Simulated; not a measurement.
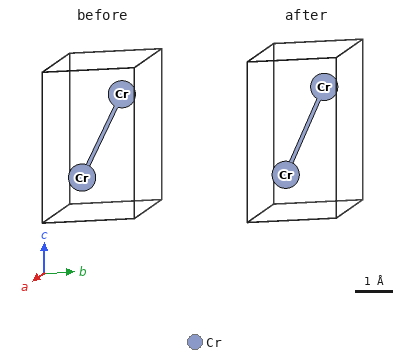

The structure of crystalline Cr (built on the hcp type) before (left) and after (right) a relaxation, at one scale.

The picture is a ball-and-stick view of the cell of the calculation, seen slightly off an axis.

All numbers below come from DFT PBE, scalar-relativistic, plane waves, PAW. Set-up: plane-wave cutoff 600 eV; k-point mesh 18 × 18 × 10; occupations gaussian; smearing width 0.05 eV; collinear spin; cell and atoms relaxed; force threshold 0.01 eV/Å; at most 60 steps.

### What changed between the two?

The energy falls by 50.4 meV per atom in 5 accepted moves (6 points after the start). All forces vanish by symmetry, so only the cell relaxes. Pressure: −0.93 GPa at the start and 0.01 GPa at the end. At 1 point the geometry stayed and the basis and grid were re-selected for the new cell (energy shift of less than 0.05 meV per atom at most each time). No atom moves by more than 0.005 Å relative to the cell. The volume changes by −0.3 %, with a = b 2.566 → 2.484 Å (−3.2 %), c 4.190 → 4.459 Å (+6.4 %). Some distances before and after: Cr–Cr 2.566 → 2.651 Å, Cr–Cr 2.566 → 2.484 Å. The space group stays P6_3/mmc (No. 194). The program noted that the starting moments weren't kept. The run took of the order of 2 core-minutes on a shared host.
